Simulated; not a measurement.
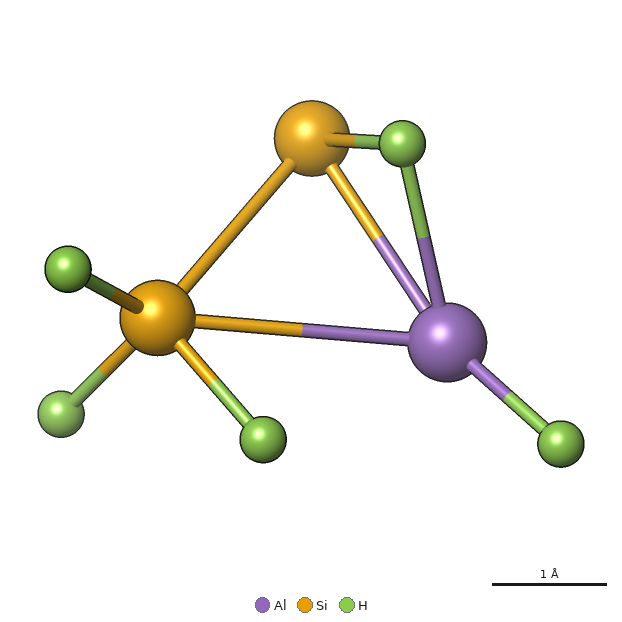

Every bond is drawn as one stick, whatever its order.

The computed structure is the end point of a PBE0-D4/def2-TZVP optimisation. No frequency run is at hand to confirm it as a minimum.

> What is the molecular formula?

AlH5Si2, 8 atoms: 1 aluminium, 5 hydrogen and 2 silicon.

> Give the symmetry (Schoenflies symbol).

C1.

> Count the bonded pairs by element.

4 Si–H, 2 Al–Si, 2 Al–H, 1 Si–Si. Sticks follow a distance rule.

> How many sets of symmetry-equivalent atoms are there?

8: 1 Al, 1 Si, 1 Si, 1 H, 1 H, 1 H, 1 H, 1 H.

Run time: the PBE0-D4/def2-TZVP run behind this (8 atoms in its input) took 24 s (wall time) on 2 threads of Arm Neoverse V2. The host was shared with other jobs. The program was a development build.
